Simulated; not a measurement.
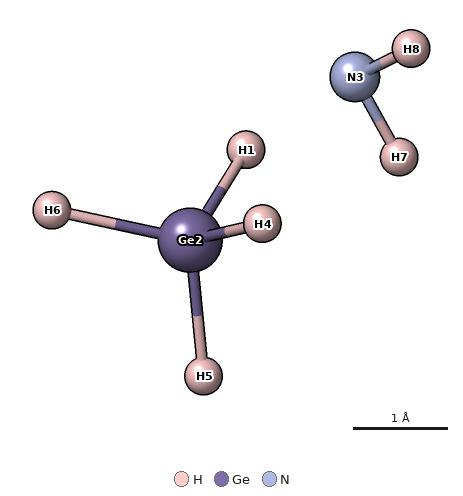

*The starting structure (ball-and-stick view, seen at a tilt; atoms are numbered from 1 in the order of the input). Sticks mark near contacts.*

Bond lengths as drawn: Ge–H 1.54 to 1.59 Å and H–N 1.03 Å.

## Run report: GeNH₆, molecular dynamics (part 1 of 4)

The run: molecular dynamics of GeNH₆, multiplicity 2. Method and program: UKS PBE0/def2-SVP.

It belongs to a series of runs on one base structure; here: dynamics from the highest image of the converged band. Figures and captions count atoms from 1; the log counts them from 0 in places.

**Input**
```yaml
crystal:
  periodic: [false, false, false]
  atoms:
    - { symbol: H, position_ang: [-0.316774, -0.244999, -0.41676] }
    - { symbol: Ge, position_ang: [1.226534, -0.075461, -0.072804] }
    - { symbol: "N", position_ang: [-2.012717, -0.102417, -0.25258] }
    - { symbol: H, position_ang: [1.474016, -0.467692, 1.395917] }
    - { symbol: H, position_ang: [1.639787, 1.394673, -0.268911] }
    - { symbol: H, position_ang: [2.071955, -0.974344, -0.990756] }
    - { symbol: H, position_ang: [-2.024382, 0.920988, -0.112735] }
    - { symbol: H, position_ang: [-2.058418, -0.450849, 0.71873] }
magnetization:
  spin_polarized: true
  initial_magnetization: 1
basis:
  gaussian: { orbitals: def2-SVP }
hamiltonian:
  xc: pbe0
md:
  timestep: 0.5
  n_steps: 200
  ensemble: nve
  temperature: 300.0
  initial_velocities: maxwell_boltzmann
  seed: 5805
```

Run on 2 threads of AMD EPYC (Zen 5), 16 GiB of memory available, shared host.

Run as:
```bash
dft run input.yaml --threads 2 --pin off --max-ram 3072MiB --backend cpu --events-out ev --progress --plain --runs-dir out
```

**Log**
```
Engine: dft, x86_64-unknown-linux-gnu
Functional definition: PBE0
  parameter a = 0.25
  parameter kappa = 0.804
  parameter beta = 0.06672455060314922
  exchange = (1 - a)*pbe_x(kappa = kappa, mu = beta*pi^2/3) + a*exact_x
  correlation = pbe_c(beta = beta)
840 factors; integrals over basis functions are off by at most 4.1e-4 eV
mean field evaluation 1: about -58081.6141 eV, gradient 3.1e1 eV
mean field evaluation 2: about -58074.3473 eV, gradient 4.8e1 eV
mean field evaluation 4: about -58085.9433 eV, gradient 1.2e0 eV
mean field evaluation 8: about -58085.9678 eV, gradient 3.9e-2 eV
mean field evaluation 16: about -58085.9678 eV, gradient 8.1e-5 eV
mean field -58085.96779327 eV, -2134.6199443198 hartree, gradient 8.1e-5 eV, S^2 0.755632; 0 other end points of the search recorded, 0 dependent functions left out
the calculation of the forces begins
reference -58085.96781981 eV, -2134.6199452948 hartree; 23, 22 occupied and 53, 54 virtual orbitals, 840 factors
md step     0: t =     0.00 fs  T =   300.0 K  F+E_penalty+E_count = -58085.96779327 eV  E_kin = 0.232668 eV  conserved = -58085.73512528 eV  (29 SCF iters)
these checks for a lower state are left out or cut short: starts, cluster_reference, orbital_swaps, neighbouring_geometries, increment
840 factors; integrals over basis functions are off by at most 4.8e-4 eV
mean field -58085.96262798 eV, -2134.6197544987 hartree, gradient 2.2e-5 eV, S^2 0.755721; 0 other end points of the search recorded, 0 dependent functions left out
the calculation of the forces begins
reference -58085.96265450 eV, -2134.6197554733 hartree; 23, 22 occupied and 53, 54 virtual orbitals, 840 factors
md step     1: t =     0.50 fs  T =   293.4 K  F+E_penalty+E_count = -58085.96262798 eV  E_kin = 0.227555 eV  conserved = -58085.73507305 eV  (34 SCF iters)
[... from here on the SCF iterations and repeated set-up lines of each step are left out, up to the last step ...]
md step     2: t =     1.00 fs  T =   275.1 K  F+E_penalty+E_count = -58085.94827659 eV  E_kin = 0.213371 eV  conserved = -58085.73490608 eV  (34 SCF iters)
md step     3: t =     1.50 fs  T =   248.5 K  F+E_penalty+E_count = -58085.92740654 eV  E_kin = 0.192724 eV  conserved = -58085.73468267 eV  (34 SCF iters)
md step     4: t =     2.00 fs  T =   218.1 K  F+E_penalty+E_count = -58085.90359016 eV  E_kin = 0.169127 eV  conserved = -58085.73446285 eV  (34 SCF iters)
md step     5: t =     2.50 fs  T =   188.3 K  F+E_penalty+E_count = -58085.88033603 eV  E_kin = 0.146039 eV  conserved = -58085.73429669 eV  (30 SCF iters)
md step     6: t =     3.00 fs  T =   162.6 K  F+E_penalty+E_count = -58085.86029995 eV  E_kin = 0.126088 eV  conserved = -58085.73421232 eV  (28 SCF iters)
md step     7: t =     3.50 fs  T =   142.6 K  F+E_penalty+E_count = -58085.84483382 eV  E_kin = 0.110619 eV  conserved = -58085.73421464 eV  (28 SCF iters)
md step     8: t =     4.00 fs  T =   128.5 K  F+E_penalty+E_count = -58085.83391541 eV  E_kin = 0.099631 eV  conserved = -58085.73428482 eV  (29 SCF iters)
md step     9: t =     4.50 fs  T =   118.7 K  F+E_penalty+E_count = -58085.82645663 eV  E_kin = 0.092073 eV  conserved = -58085.73438410 eV  (28 SCF iters)
md step    10: t =     5.00 fs  T =   111.5 K  F+E_penalty+E_count = -58085.82092865 eV  E_kin = 0.086466 eV  conserved = -58085.73446225 eV  (28 SCF iters)
md step    11: t =     5.50 fs  T =   105.3 K  F+E_penalty+E_count = -58085.81616034 eV  E_kin = 0.081688 eV  conserved = -58085.73447240 eV  (28 SCF iters)
md step    12: t =     6.00 fs  T =   100.1 K  F+E_penalty+E_count = -58085.81205526 eV  E_kin = 0.077661 eV  conserved = -58085.73439436 eV  (28 SCF iters)
md step    13: t =     6.50 fs  T =    97.5 K  F+E_penalty+E_count = -58085.80987884 eV  E_kin = 0.075625 eV  conserved = -58085.73425337 eV  (30 SCF iters)
md step    14: t =     7.00 fs  T =   100.2 K  F+E_penalty+E_count = -58085.81183383 eV  E_kin = 0.077713 eV  conserved = -58085.73412128 eV  (29 SCF iters)
md step    15: t =     7.50 fs  T =   110.7 K  F+E_penalty+E_count = -58085.81993698 eV  E_kin = 0.085850 eV  conserved = -58085.73408736 eV  (30 SCF iters)
md step    16: t =     8.00 fs  T =   129.5 K  F+E_penalty+E_count = -58085.83466620 eV  E_kin = 0.100460 eV  conserved = -58085.73420602 eV  (29 SCF iters)
md step    17: t =     8.50 fs  T =   154.3 K  F+E_penalty+E_count = -58085.85415099 eV  E_kin = 0.119693 eV  conserved = -58085.73445816 eV  (30 SCF iters)
md step    18: t =     9.00 fs  T =   180.2 K  F+E_penalty+E_count = -58085.87447606 eV  E_kin = 0.139721 eV  conserved = -58085.73475486 eV  (35 SCF iters)
md step    19: t =     9.50 fs  T =   201.2 K  F+E_penalty+E_count = -58085.89102700 eV  E_kin = 0.156038 eV  conserved = -58085.73498863 eV  (30 SCF iters)
md step    20: t =    10.00 fs  T =   212.8 K  F+E_penalty+E_count = -58085.90015902 eV  E_kin = 0.165076 eV  conserved = -58085.73508261 eV  (35 SCF iters)
md step    21: t =    10.50 fs  T =   213.2 K  F+E_penalty+E_count = -58085.90038265 eV  E_kin = 0.165360 eV  conserved = -58085.73502221 eV  (35 SCF iters)
md step    22: t =    11.00 fs  T =   203.4 K  F+E_penalty+E_count = -58085.89261953 eV  E_kin = 0.157773 eV  conserved = -58085.73484607 eV  (34 SCF iters)
md step    23: t =    11.50 fs  T =   187.0 K  F+E_penalty+E_count = -58085.87962517 eV  E_kin = 0.145005 eV  conserved = -58085.73461970 eV  (35 SCF iters)
md step    24: t =    12.00 fs  T =   168.3 K  F+E_penalty+E_count = -58085.86496885 eV  E_kin = 0.130559 eV  conserved = -58085.73440947 eV  (30 SCF iters)
md step    25: t =    12.50 fs  T =   151.8 K  F+E_penalty+E_count = -58085.85197657 eV  E_kin = 0.117710 eV  conserved = -58085.73426654 eV  (29 SCF iters)
md step    26: t =    13.00 fs  T =   140.1 K  F+E_penalty+E_count = -58085.84290624 eV  E_kin = 0.108687 eV  conserved = -58085.73421963 eV  (29 SCF iters)
md step    27: t =    13.50 fs  T =   134.4 K  F+E_penalty+E_count = -58085.83848674 eV  E_kin = 0.104215 eV  conserved = -58085.73427205 eV  (28 SCF iters)
md step    28: t =    14.00 fs  T =   133.4 K  F+E_penalty+E_count = -58085.83787676 eV  E_kin = 0.103477 eV  conserved = -58085.73440011 eV  (27 SCF iters)
md step    29: t =    14.50 fs  T =   134.8 K  F+E_penalty+E_count = -58085.83906568 eV  E_kin = 0.104512 eV  conserved = -58085.73455401 eV  (27 SCF iters)
md step    30: t =    15.00 fs  T =   135.4 K  F+E_penalty+E_count = -58085.83968754 eV  E_kin = 0.105022 eV  conserved = -58085.73466581 eV  (28 SCF iters)
md step    31: t =    15.50 fs  T =   133.4 K  F+E_penalty+E_count = -58085.83809414 eV  E_kin = 0.103423 eV  conserved = -58085.73467112 eV  (29 SCF iters)
md step    32: t =    16.00 fs  T =   128.7 K  F+E_penalty+E_count = -58085.83433115 eV  E_kin = 0.099788 eV  conserved = -58085.73454295 eV  (29 SCF iters)
md step    33: t =    16.50 fs  T =   124.0 K  F+E_penalty+E_count = -58085.83049883 eV  E_kin = 0.096177 eV  conserved = -58085.73432214 eV  (31 SCF iters)
md step    34: t =    17.00 fs  T =   123.7 K  F+E_penalty+E_count = -58085.83006806 eV  E_kin = 0.095953 eV  conserved = -58085.73411502 eV  (30 SCF iters)
md step    35: t =    17.50 fs  T =   131.8 K  F+E_penalty+E_count = -58085.83622602 eV  E_kin = 0.102183 eV  conserved = -58085.73404328 eV  (30 SCF iters)
md step    36: t =    18.00 fs  T =   149.4 K  F+E_penalty+E_count = -58085.85003282 eV  E_kin = 0.115865 eV  conserved = -58085.73416798 eV  (30 SCF iters)
md step    37: t =    18.50 fs  T =   174.2 K  F+E_penalty+E_count = -58085.86951377 eV  E_kin = 0.135068 eV  conserved = -58085.73444618 eV  (29 SCF iters)
md step    38: t =    19.00 fs  T =   200.6 K  F+E_penalty+E_count = -58085.89031919 eV  E_kin = 0.155562 eV  conserved = -58085.73475684 eV  (34 SCF iters)
md step    39: t =    19.50 fs  T =   222.5 K  F+E_penalty+E_count = -58085.90756254 eV  E_kin = 0.172587 eV  conserved = -58085.73497539 eV  (30 SCF iters)
md step    40: t =    20.00 fs  T =   235.6 K  F+E_penalty+E_count = -58085.91774187 eV  E_kin = 0.182706 eV  conserved = -58085.73503623 eV  (34 SCF iters)
md step    41: t =    20.50 fs  T =   238.3 K  F+E_penalty+E_count = -58085.91979360 eV  E_kin = 0.184845 eV  conserved = -58085.73494903 eV  (34 SCF iters)
md step    42: t =    21.00 fs  T =   232.4 K  F+E_penalty+E_count = -58085.91500395 eV  E_kin = 0.180233 eV  conserved = -58085.73477091 eV  (34 SCF iters)
md step    43: t =    21.50 fs  T =   221.2 K  F+E_penalty+E_count = -58085.90612497 eV  E_kin = 0.171548 eV  conserved = -58085.73457677 eV  (34 SCF iters)
md step    44: t =    22.00 fs  T =   208.6 K  F+E_penalty+E_count = -58085.89621047 eV  E_kin = 0.161781 eV  conserved = -58085.73442937 eV  (29 SCF iters)
md step    45: t =    22.50 fs  T =   197.6 K  F+E_penalty+E_count = -58085.88760760 eV  E_kin = 0.153240 eV  conserved = -58085.73436718 eV  (29 SCF iters)
md step    46: t =    23.00 fs  T =   189.4 K  F+E_penalty+E_count = -58085.88132070 eV  E_kin = 0.146919 eV  conserved = -58085.73440177 eV  (30 SCF iters)
md step    47: t =    23.50 fs  T =   183.5 K  F+E_penalty+E_count = -58085.87681965 eV  E_kin = 0.142302 eV  conserved = -58085.73451742 eV  (29 SCF iters)
md step    48: t =    24.00 fs  T =   177.5 K  F+E_penalty+E_count = -58085.87229914 eV  E_kin = 0.137627 eV  conserved = -58085.73467204 eV  (29 SCF iters)
md step    49: t =    24.50 fs  T =   168.3 K  F+E_penalty+E_count = -58085.86535849 eV  E_kin = 0.130555 eV  conserved = -58085.73480366 eV  (29 SCF iters)
md step    50: t =    25.00 fs  T =   153.6 K  F+E_penalty+E_count = -58085.85399844 eV  E_kin = 0.119155 eV  conserved = -58085.73484302 eV  (28 SCF iters)
md step    51: t =    25.50 fs  T =   132.8 K  F+E_penalty+E_count = -58085.83770593 eV  E_kin = 0.102967 eV  conserved = -58085.73473894 eV  (27 SCF iters)
md step    52: t =    26.00 fs  T =   108.0 K  F+E_penalty+E_count = -58085.81822377 eV  E_kin = 0.083734 eV  conserved = -58085.73448960 eV  (28 SCF iters)
md step    53: t =    26.50 fs  T =    84.3 K  F+E_penalty+E_count = -58085.79952834 eV  E_kin = 0.065364 eV  conserved = -58085.73416384 eV  (30 SCF iters)
md step    54: t =    27.00 fs  T =    68.1 K  F+E_penalty+E_count = -58085.78672879 eV  E_kin = 0.052843 eV  conserved = -58085.73388613 eV  (29 SCF iters)
md step    55: t =    27.50 fs  T =    64.9 K  F+E_penalty+E_count = -58085.78414026 eV  E_kin = 0.050359 eV  conserved = -58085.73378133 eV  (28 SCF iters)
md step    56: t =    28.00 fs  T =    76.7 K  F+E_penalty+E_count = -58085.79338824 eV  E_kin = 0.059485 eV  conserved = -58085.73390347 eV  (28 SCF iters)
md step    57: t =    28.50 fs  T =   101.1 K  F+E_penalty+E_count = -58085.81258985 eV  E_kin = 0.078386 eV  conserved = -58085.73420378 eV  (27 SCF iters)
md step    58: t =    29.00 fs  T =   132.2 K  F+E_penalty+E_count = -58085.83709587 eV  E_kin = 0.102535 eV  conserved = -58085.73456061 eV  (29 SCF iters)
md step    59: t =    29.50 fs  T =   163.1 K  F+E_penalty+E_count = -58085.86134827 eV  E_kin = 0.126501 eV  conserved = -58085.73484700 eV  (33 SCF iters)
md step    60: t =    30.00 fs  T =   188.0 K  F+E_penalty+E_count = -58085.88083518 eV  E_kin = 0.145844 eV  conserved = -58085.73499152 eV  (30 SCF iters)
md step    61: t =    30.50 fs  T =   204.1 K  F+E_penalty+E_count = -58085.89325650 eV  E_kin = 0.158268 eV  conserved = -58085.73498824 eV  (32 SCF iters)
md step    62: t =    31.00 fs  T =   211.2 K  F+E_penalty+E_count = -58085.89865251 eV  E_kin = 0.163772 eV  conserved = -58085.73488072 eV  (32 SCF iters)
md step    63: t =    31.50 fs  T =   211.5 K  F+E_penalty+E_count = -58085.89875261 eV  E_kin = 0.164023 eV  conserved = -58085.73472969 eV  (33 SCF iters)
md step    64: t =    32.00 fs  T =   208.1 K  F+E_penalty+E_count = -58085.89601552 eV  E_kin = 0.161425 eV  conserved = -58085.73459048 eV  (33 SCF iters)
md step    65: t =    32.50 fs  T =   204.0 K  F+E_penalty+E_count = -58085.89273272 eV  E_kin = 0.158232 eV  conserved = -58085.73450099 eV  (32 SCF iters)
md step    66: t =    33.00 fs  T =   201.0 K  F+E_penalty+E_count = -58085.89039438 eV  E_kin = 0.155914 eV  conserved = -58085.73447991 eV  (34 SCF iters)
md step    67: t =    33.50 fs  T =   199.7 K  F+E_penalty+E_count = -58085.88937473 eV  E_kin = 0.154848 eV  conserved = -58085.73452657 eV  (30 SCF iters)
md step    68: t =    34.00 fs  T =   199.0 K  F+E_penalty+E_count = -58085.88894597 eV  E_kin = 0.154325 eV  conserved = -58085.73462082 eV  (30 SCF iters)
md step    69: t =    34.50 fs  T =   197.2 K  F+E_penalty+E_count = -58085.88762525 eV  E_kin = 0.152903 eV  conserved = -58085.73472230 eV  (30 SCF iters)
md step    70: t =    35.00 fs  T =   192.2 K  F+E_penalty+E_count = -58085.88384177 eV  E_kin = 0.149066 eV  conserved = -58085.73477624 eV  (33 SCF iters)
md step    71: t =    35.50 fs  T =   183.2 K  F+E_penalty+E_count = -58085.87680660 eV  E_kin = 0.142074 eV  conserved = -58085.73473242 eV  (34 SCF iters)
md step    72: t =    36.00 fs  T =   171.1 K  F+E_penalty+E_count = -58085.86727345 eV  E_kin = 0.132697 eV  conserved = -58085.73457635 eV  (30 SCF iters)
md step    73: t =    36.50 fs  T =   159.1 K  F+E_penalty+E_count = -58085.85771703 eV  E_kin = 0.123362 eV  conserved = -58085.73435553 eV  (30 SCF iters)
md step    74: t =    37.00 fs  T =   151.4 K  F+E_penalty+E_count = -58085.85155886 eV  E_kin = 0.117386 eV  conserved = -58085.73417273 eV  (30 SCF iters)
md step    75: t =    37.50 fs  T =   151.4 K  F+E_penalty+E_count = -58085.85157885 eV  E_kin = 0.117446 eV  conserved = -58085.73413328 eV  (29 SCF iters)
md step    76: t =    38.00 fs  T =   159.9 K  F+E_penalty+E_count = -58085.85832313 eV  E_kin = 0.124049 eV  conserved = -58085.73427434 eV  (30 SCF iters)
md step    77: t =    38.50 fs  T =   174.1 K  F+E_penalty+E_count = -58085.86955012 eV  E_kin = 0.135016 eV  conserved = -58085.73453401 eV  (35 SCF iters)
md step    78: t =    39.00 fs  T =   188.7 K  F+E_penalty+E_count = -58085.88116621 eV  E_kin = 0.146378 eV  conserved = -58085.73478859 eV  (35 SCF iters)
md step    79: t =    39.50 fs  T =   198.8 K  F+E_penalty+E_count = -58085.88910388 eV  E_kin = 0.154176 eV  conserved = -58085.73492771 eV  (30 SCF iters)
md step    80: t =    40.00 fs  T =   201.3 K  F+E_penalty+E_count = -58085.89103853 eV  E_kin = 0.156132 eV  conserved = -58085.73490688 eV  (35 SCF iters)
md step    81: t =    40.50 fs  T =   196.5 K  F+E_penalty+E_count = -58085.88712361 eV  E_kin = 0.152370 eV  conserved = -58085.73475356 eV  (35 SCF iters)
md step    82: t =    41.00 fs  T =   187.1 K  F+E_penalty+E_count = -58085.87962266 eV  E_kin = 0.145084 eV  conserved = -58085.73453857 eV  (35 SCF iters)
md step    83: t =    41.50 fs  T =   177.3 K  F+E_penalty+E_count = -58085.87184776 eV  E_kin = 0.137511 eV  conserved = -58085.73433665 eV  (31 SCF iters)
md step    84: t =    42.00 fs  T =   171.2 K  F+E_penalty+E_count = -58085.86695539 eV  E_kin = 0.132746 eV  conserved = -58085.73420897 eV  (30 SCF iters)
md step    85: t =    42.50 fs  T =   171.2 K  F+E_penalty+E_count = -58085.86696696 eV  E_kin = 0.132778 eV  conserved = -58085.73418902 eV  (29 SCF iters)
md step    86: t =    43.00 fs  T =   177.9 K  F+E_penalty+E_count = -58085.87221491 eV  E_kin = 0.137934 eV  conserved = -58085.73428070 eV  (29 SCF iters)
md step    87: t =    43.50 fs  T =   189.3 K  F+E_penalty+E_count = -58085.88126242 eV  E_kin = 0.146802 eV  conserved = -58085.73446039 eV  (29 SCF iters)
md step    88: t =    44.00 fs  T =   201.9 K  F+E_penalty+E_count = -58085.89128378 eV  E_kin = 0.156605 eV  conserved = -58085.73467897 eV  (28 SCF iters)
md step    89: t =    44.50 fs  T =   211.4 K  F+E_penalty+E_count = -58085.89885538 eV  E_kin = 0.163986 eV  conserved = -58085.73486922 eV  (29 SCF iters)
md step    90: t =    45.00 fs  T =   214.1 K  F+E_penalty+E_count = -58085.90102384 eV  E_kin = 0.166062 eV  conserved = -58085.73496226 eV  (29 SCF iters)
md step    91: t =    45.50 fs  T =   208.2 K  F+E_penalty+E_count = -58085.89638007 eV  E_kin = 0.161466 eV  conserved = -58085.73491373 eV  (33 SCF iters)
md step    92: t =    46.00 fs  T =   194.7 K  F+E_penalty+E_count = -58085.88572762 eV  E_kin = 0.150996 eV  conserved = -58085.73473138 eV  (33 SCF iters)
md step    93: t =    46.50 fs  T =   177.2 K  F+E_penalty+E_count = -58085.87193363 eV  E_kin = 0.137448 eV  conserved = -58085.73448604 eV  (26 SCF iters)
md step    94: t =    47.00 fs  T =   160.6 K  F+E_penalty+E_count = -58085.85882975 eV  E_kin = 0.124544 eV  conserved = -58085.73428552 eV  (27 SCF iters)
md step    95: t =    47.50 fs  T =   148.7 K  F+E_penalty+E_count = -58085.84956217 eV  E_kin = 0.115343 eV  conserved = -58085.73421879 eV  (29 SCF iters)
md step    96: t =    48.00 fs  T =   143.0 K  F+E_penalty+E_count = -58085.84522843 eV  E_kin = 0.110920 eV  conserved = -58085.73430812 eV  (29 SCF iters)
md step    97: t =    48.50 fs  T =   141.9 K  F+E_penalty+E_count = -58085.84455266 eV  E_kin = 0.110059 eV  conserved = -58085.73449376 eV  (33 SCF iters)
md step    98: t =    49.00 fs  T =   142.0 K  F+E_penalty+E_count = -58085.84476714 eV  E_kin = 0.110092 eV  conserved = -58085.73467517 eV  (33 SCF iters)
md step    99: t =    49.50 fs  T =   139.7 K  F+E_penalty+E_count = -58085.84313570 eV  E_kin = 0.108370 eV  conserved = -58085.73476549 eV  (29 SCF iters)
md step   100: t =    50.00 fs  T =   133.5 K  F+E_penalty+E_count = -58085.83830205 eV  E_kin = 0.103575 eV  conserved = -58085.73472664 eV  (33 SCF iters)
md step   101: t =    50.50 fs  T =   124.2 K  F+E_penalty+E_count = -58085.83090339 eV  E_kin = 0.096329 eV  conserved = -58085.73457454 eV  (33 SCF iters)
md step   102: t =    51.00 fs  T =   114.7 K  F+E_penalty+E_count = -58085.82334542 eV  E_kin = 0.088983 eV  conserved = -58085.73436289 eV  (27 SCF iters)
md step   103: t =    51.50 fs  T =   109.3 K  F+E_penalty+E_count = -58085.81896871 eV  E_kin = 0.084807 eV  conserved = -58085.73416167 eV  (28 SCF iters)
md step   104: t =    52.00 fs  T =   112.1 K  F+E_penalty+E_count = -58085.82094480 eV  E_kin = 0.086907 eV  conserved = -58085.73403744 eV  (28 SCF iters)
md step   105: t =    52.50 fs  T =   125.3 K  F+E_penalty+E_count = -58085.83122142 eV  E_kin = 0.097184 eV  conserved = -58085.73403762 eV  (28 SCF iters)
```

Time and hardware: the PBE0/def2-SVP dynamics run behind this (8 atoms in its input) needed 2.4 min on 2 threads of AMD EPYC 9R45 (Zen 5). The machine was shared, and the program was a development build.
